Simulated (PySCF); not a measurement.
BH₇N₂Si (SMILES BN[SiH2]N)

Input

```
{"job": {"kind": "uv", "xc": "CAM-B3LYP", "basis": "def2-SVPD", "nstates": 8, "ntriplets": 3}, "charge": 0, "multiplicity": 1}
B      2.097310     0.073324    -0.256490
N      0.783383     0.316647     0.126636
Si    -0.657106    -0.633600    -0.122006
N     -1.922729     0.510164     0.142222
H      2.944743     0.826885     0.047825
H      2.329532    -0.882124    -0.892507
H      0.620315     1.142483     0.685167
H     -0.828984    -1.645592     0.923988
H     -0.579722    -1.238833    -1.456391
H     -2.865302     0.161657     0.197506
H     -1.916015     1.371659    -0.381993
```

Command:

```sh
OMP_NUM_THREADS=1 python probes_run.py task.json out
```

Geometry: GFN2-xTB.

Computed with CAM-B3LYP/def2-SVPD, SCF density, gas phase in PySCF 2.14.0.

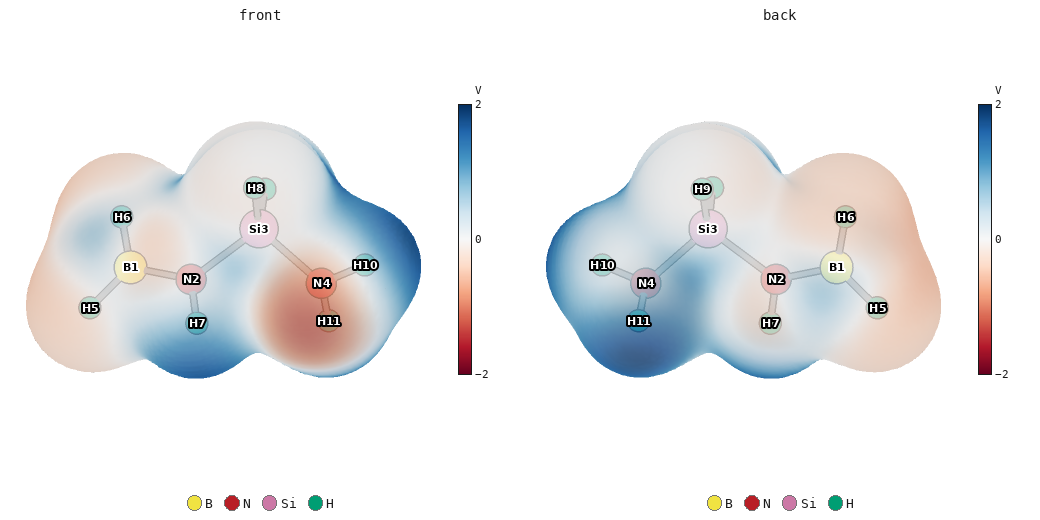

Figure 1. The electrostatic potential painted on the density surface at 0.002 e/bohr³, seen from the front and from behind; the colour scale runs from red (negative) to blue (positive).

Describe the electrostatic potential map.

The most negative region (about −1.1 V) lies over N4, the most positive (about +1.8 V) over H10 and H11. N4 is a likely acceptor of a hydrogen bond.

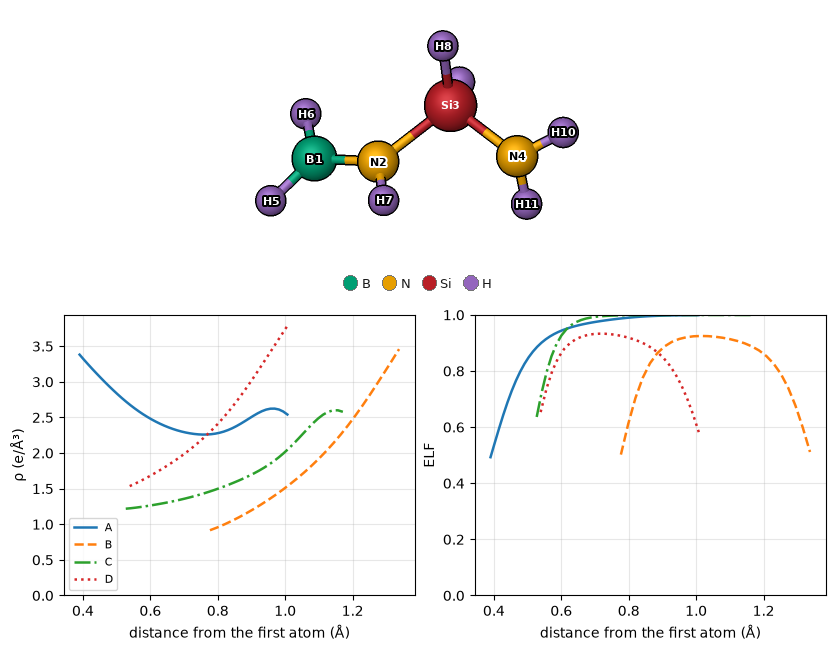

Figure 2. Total electron density and electron localisation function along straight lines between neighbouring atoms. The curves leave out the atomic cores. The structure is drawn too.

Which curve belongs to which contact (B–H, B–N, N–H and Si–N)? The first atom named is at distance zero.

Curve A: N–H (1.01 Å): ρ is about 2.8 e/Å³ halfway; the ELF climbs to about 1 towards the hydrogen, as it does in any bond to H (an ordinary covalent bond to hydrogen). Curve B: Si–N (1.73 Å): ρ is about 1.1 e/Å³ halfway; the ELF peaks at about 0.90 between the atoms (a polar covalent bond). Curve C: B–H (1.17 Å): ρ is about 1.3 e/Å³ halfway; the ELF climbs to about 1 towards the hydrogen; a covalent bond by its length. Curve D: B–N (1.39 Å): ρ is about 2 e/Å³ halfway; the ELF peaks at about 0.95 between the atoms (a polar covalent bond).

Timing: the TDDFT CAM-B3LYP/def2-SVPD run behind this (11 atoms in its input) needed 27 s of wall time on one thread of Arm Neoverse N1, with a peak memory of 0.57 GiB. The host was shared with other jobs, which can slow a run.
